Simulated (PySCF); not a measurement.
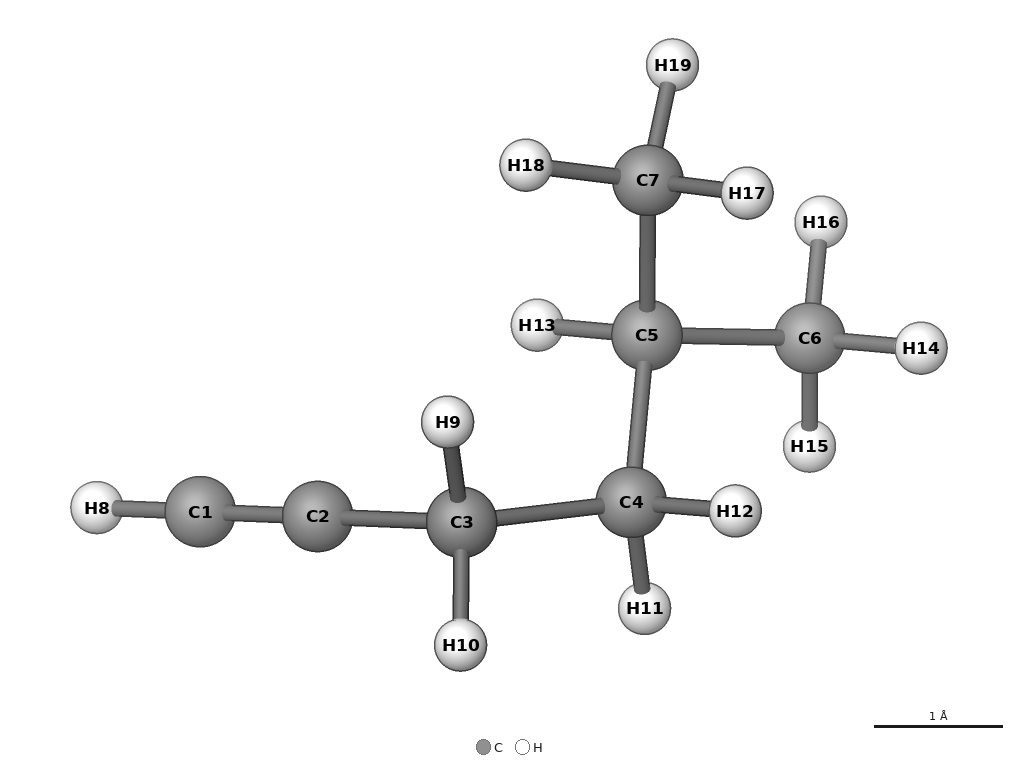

Atoms carry their numbers in the input. Geometry: an end point of a reaction path computed with GFN2-xTB.

**What is the geometry at C5?**

C5 has 4 neighbours (C4 at 1.53, C6 at 1.53, C7 at 1.53, H13 at 1.10 Å); the arrangement is tetrahedral.

**Describe the coordination of atom 4.**

C4 has 4 neighbours (C3 at 1.53, C5 at 1.53, H11 at 1.09, H12 at 1.09 Å); the arrangement is tetrahedral.

**What is the geometry at C2?**

C2 has 2 neighbours (C1 at 1.20, C3 at 1.45 Å); the arrangement is linear.

**What is the geometry at C7?**

C7 has 4 neighbours (C5 at 1.53, H17 at 1.09, H18 at 1.09, H19 at 1.09 Å); the arrangement is tetrahedral.

**What is the dihedral angle C3–C4–C5–C7?**

65° in size, that is gauche.

The PBE0/pcSseg-1 NMR shielding run behind this (19 atoms in its input) took 45 s of wall time on one thread of Arm Neoverse N1, with a peak memory of 0.82 GiB. The host was shared with other jobs.
